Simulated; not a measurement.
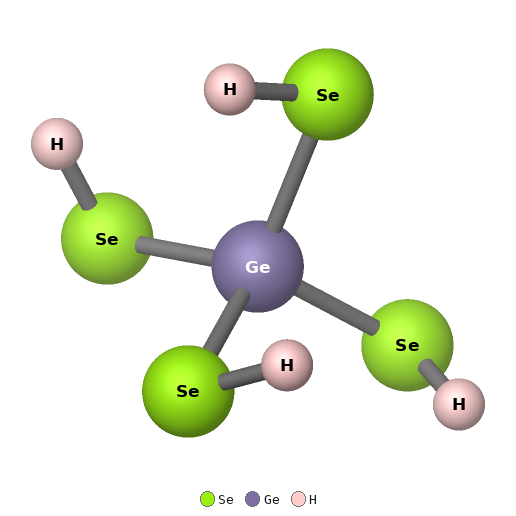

The structure as it stands in the input.

The calculation was set up as follows.

```yaml
crystal:
  periodic: [false, false, false]
  atoms:
    - {symbol: Se, position_ang: [-0.372086, 1.404786, -2.161300]}
    - {symbol: Ge, position_ang: [0.227002, 0.100678, -0.296005]}
    - {symbol: Se, position_ang: [2.493553, -0.387052, -0.701754]}
    - {symbol: Se, position_ang: [-1.180674, -1.787644, -0.250057]}
    - {symbol: Se, position_ang: [0.091000, 1.231319, 1.766288]}
    - {symbol: H, position_ang: [-1.440035, 2.079324, -1.411392]}
    - {symbol: H, position_ang: [2.420083, -1.626152, 0.083723]}
    - {symbol: H, position_ang: [-0.782101, -2.121195, 1.125592]}
    - {symbol: H, position_ang: [-1.368241, 1.059636, 1.827905]}
basis:
  gaussian: {orbitals: "6-31G*"}
hamiltonian: {xc: {name: PBE}}
md: {timestep: 0.5 fs, n_steps: 50, ensemble: nve, temperature: 700, initial_velocities: maxwell_boltzmann, seed: 802}
```

It was started with:

```sh
dft run in.yaml --threads 2 --pin off --events-out ev --progress --plain --max-ram 32768MiB --backend cpu
```

Output (its end):

```
mean field -317897.94923230 eV, -11682.5341553179 hartree, gradient 1.6e-5 eV, S^2 0.000000; 0 other end points of the search recorded, 0 dependent functions left out
the calculation of the forces begins
reference -317897.94927359 eV, -11682.5341568353 hartree; 86, 86 occupied and 97, 97 virtual orbitals, 2019 factors
md step    49: t =    24.50 fs  T =   496.1 K  F+E_penalty+E_count = -317897.94923230 eV  E_kin = 0.448850 eV  conserved = -317897.50038202 eV  (30 SCF iters)
these checks for a lower state are left out or cut short: starts, cluster_reference, orbital_swaps, neighbouring_geometries, increment
2019 factors; their error is unknown
mean field -317897.94521859 eV, -11682.5340078168 hartree, gradient 1.6e-5 eV, S^2 0.000000; 0 other end points of the search recorded, 0 dependent functions left out
the calculation of the forces begins
reference -317897.94525986 eV, -11682.5340093335 hartree; 86, 86 occupied and 97, 97 virtual orbitals, 2019 factors
2019 factors; their error is unknown
mean field -317897.94521859 eV, -11682.5340078168 hartree, gradient 1.6e-5 eV, S^2 0.000000; 1 other end points of the search recorded, 0 dependent functions left out
the calculation of the forces begins
reference -317897.94525986 eV, -11682.5340093335 hartree; 86, 86 occupied and 97, 97 virtual orbitals, 2019 factors
md step    50: t =    25.00 fs  T =   491.8 K  F+E_penalty+E_count = -317897.94521859 eV  E_kin = 0.445006 eV  conserved = -317897.50021273 eV  (47 SCF iters)
Total energy: -317897.94525986 eV, -11682.5340093335 hartree
Atom 0 at    -0.408133     1.410782    -2.114629 Å, force    -0.793662     0.947236    -0.030605 eV/Å
Atom 1 at     0.237560     0.066246    -0.300556 Å, force     0.006670    -0.281911    -0.378907 eV/Å
Atom 2 at     2.544688    -0.363737    -0.639736 Å, force     0.093642    -1.062583    -0.445931 eV/Å
Atom 3 at    -1.228764    -1.797521    -0.256411 Å, force    -0.635192     0.258702    -1.503246 eV/Å
Atom 4 at     0.115281     1.240919     1.688281 Å, force    -0.589370     0.445338     0.938573 eV/Å
Atom 5 at    -1.329065     2.303697    -1.246805 Å, force     0.545791    -0.641575    -0.552076 eV/Å
Atom 6 at     2.224906    -1.706711    -1.332733 Å, force     0.210701     0.816675     0.457939 eV/Å
Atom 7 at    -0.737662    -2.222823     1.009944 Å, force     0.580882    -0.522448     1.469274 eV/Å
Atom 8 at    -1.405975     1.223652     1.617488 Å, force     0.580538     0.040566     0.044980 eV/Å
Dipole moment:    -0.174244    -0.099548     0.179112 e Å
```

The run converged.

Cost: the run behind this (9 atoms in its input) took 4.2 min of wall time on 2 threads of AMD EPYC 7R13. The host was shared, and the program was a development build.
